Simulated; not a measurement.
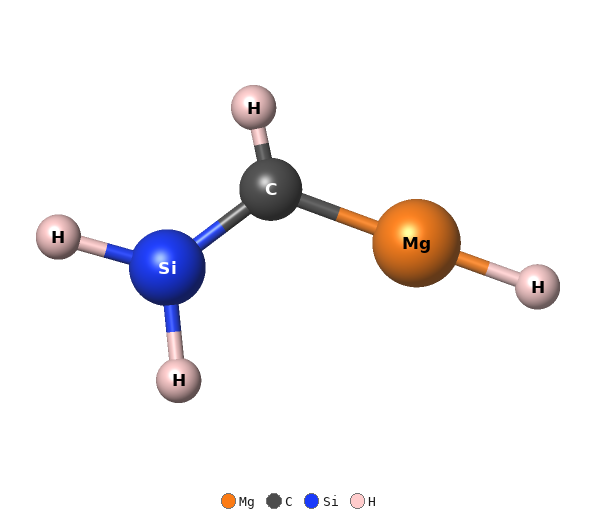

The computed structure is the end point of a PBE-D4/def2-SVP optimisation. No frequency run is at hand to confirm it as a minimum. Level of theory: RKS PBE-D4/def2-SVP.

Question: What is the dipole moment?

Answer: 0.76 D.

Question: Estimate the dispersion correction.

Answer: −13.2 kJ/mol.

The run behind this (7 atoms in its input) needed 11 s on 2 threads of Intel Xeon 6975P-C. The host was shared, and the program was a development build.
